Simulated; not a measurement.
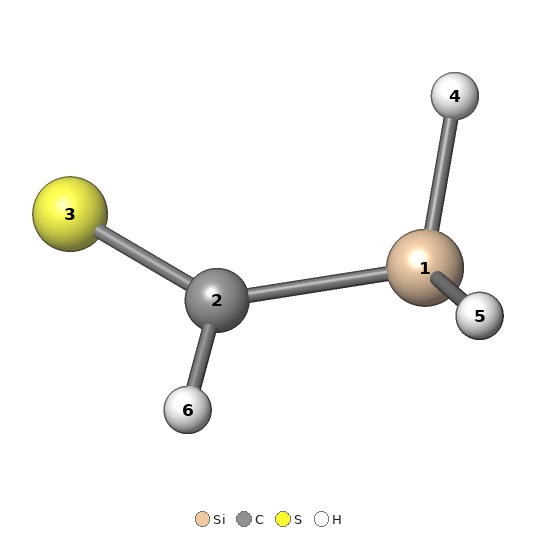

The atoms are numbered. The species has charge −1 and is a spin singlet. The geometry was computed by an optimisation with PBE0-D4/def2-TZVPD. No frequency run is at hand to confirm it as a minimum.

What are the angles C2–Si1–H4, C2–Si1–H5, H4–Si1–H5, Si1–C2–S3, Si1–C2–H6, S3–C2–H6?

```json
{"angle": "C2–Si1–H4", "degrees": "108.8"}
{"angle": "C2–Si1–H5", "degrees": "104.1"}
{"angle": "H4–Si1–H5", "degrees": "104.9"}
{"angle": "Si1–C2–S3", "degrees": "132.2"}
{"angle": "Si1–C2–H6", "degrees": "111.9"}
{"angle": "S3–C2–H6", "degrees": "114.9"}
```

Time and hardware: the PBE0-D4/def2-TZVPD relaxation behind this (6 atoms in its input) took 42 s of wall time on 2 threads of Arm Neoverse V2. The host was shared with other jobs. The program was a development build.
